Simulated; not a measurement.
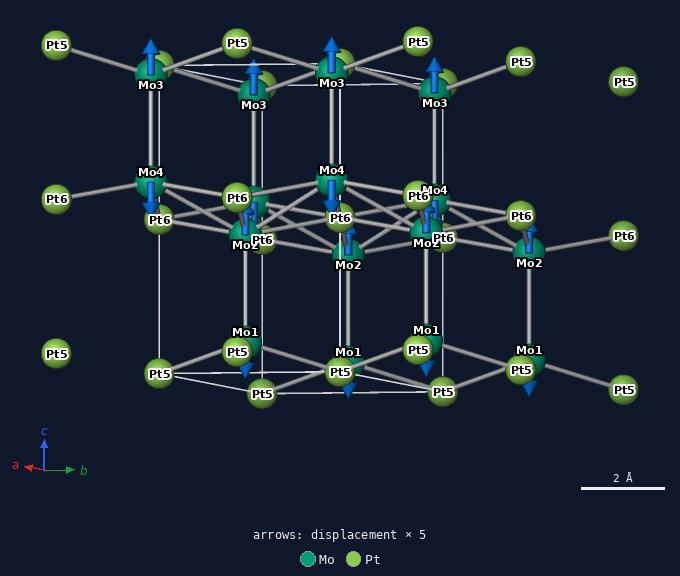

This is a relaxation of crystalline Mo2Pt (a generated structure, set up in P6_3/mmc) (coarse preliminary run). The starting structure is drawn; blue arrows show the displacements (the part carried along by the change of the cell is left out), magnified 5 times.

A ball-and-stick model of the cell of the calculation, repeated 2 × 2 × 1 with one cell outlined, seen from a free direction.

Method: DFT PBE, scalar-relativistic, plane waves, PAW. Set-up: plane-wave cutoff 420 eV; k-point mesh 6 × 6 × 2; occupations gaussian; smearing width 0.1 eV; no spin polarisation; cell and atoms relaxed; force threshold 0.04 eV/Å; at most 70 steps.

Atoms of which element are displaced furthest, and by how much?

Answer. Molybdenum: up to 0.18 Å, against 0.00 Å for platinum.

What happened in the run?

Answer. The largest moves relative to the cell, 0.18 Å, are those of Mo1, Mo2, Mo3 and Mo4. Mo4 goes along −c. Pt stays in place. The drawn cell changes as follows: a = b 4.398 → 4.743 Å (+7.8 %), c 7.541 → 5.457 Å (−27.6 %); the volume changes by −15.8 %. Near-neighbour distances that change, for instance: Pt5–Pt6 3.770 → 2.729 Å, Mo1–Mo2 2.629 → 2.267 Å, Mo1–Pt5 2.603 → 2.748 Å, Mo1–Mo3 2.784 → 2.777 Å. New near contacts form: Pt5–Pt6 (3.77 → 2.73 Å). Bond angles that change, for instance: Mo2–Pt6–Mo2 115.3° → 119.3°, Mo2–Pt6–Mo4 64.7° → 60.7°. The space group stays P6_3/mmc (No. 194). Over 9 accepted moves (10 points after the start) the energy falls by 300 meV per atom. The largest force component goes from 0.73 to 0.026 eV/Å. The pressure goes from −0.05 to 0.06 GPa. The SCF was repeated once at an unchanged geometry on a basis and grid sized afresh for the cell, which shifted the energy by 0.1 meV per atom at most.

Limits of the set-up: the k-point mesh may be coarse for a cell with partly filled bands.

The PBE cell relaxation behind this (6 atoms in its input) needed 2.1 min on one thread of Intel Xeon at 2.5 GHz (Skylake/Cascade Lake), with a peak memory of 0.45 GiB. Launch command: `dft run input.yaml --threads 1 --pin off --max-ram 2560MiB --backend cpu --events-out ev --progress --plain --runs-dir out`. The host was shared with other jobs. The program was a development build.
